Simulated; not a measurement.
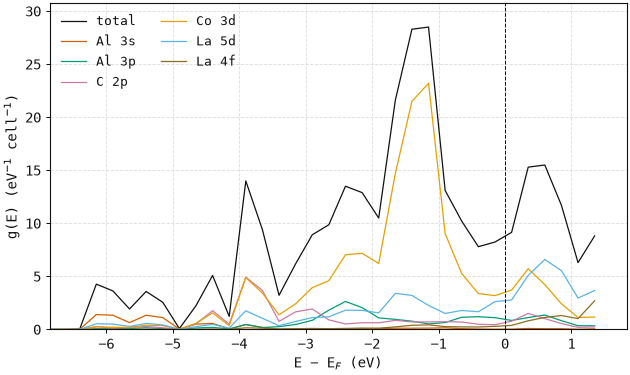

Density of states. Energies are counted from the Fermi level. The partial curves are projected on Löwdin-orthogonalised atomic shells.

System: La2AlCo2C, space group P1 (No. 1), 12 atoms in the cell, a distorted cell; a = 5.94 Å, b = 8.35 Å, c = 5.92 Å, α = 87.72°, β = 117.13°, γ = 70.02°.

Method: DFT with PBE, PAW plane waves, no spin polarisation, 4×3×4 k mesh, 420 eV cutoff.

Metal or insulator, and how many states lie at the Fermi level?

It is a metal. The density of states at the Fermi level is about 8.7 per eV and cell (mean within 0.25 eV), or 0.72 per atom.

Where is the tallest peak in the window, and which states make it?

The tallest peak in the window is at −1.2 eV; by projected weight it is Co 3d (80 %).

What carries the states at the Fermi level?

By projected weight, the states within 0.3 eV of the Fermi level are Co 3d (40 %) and La 5d (30 %).

The run has no spin polarisation, so a magnetic state may lie lower. The atoms aren't at rest in this cell (largest force 4.4 eV/Å), so the relaxed material can differ.

Time and hardware: the run behind this (12 atoms in its input) took 84 s (wall time) on 2 threads (processor not recorded). The program was a development build.
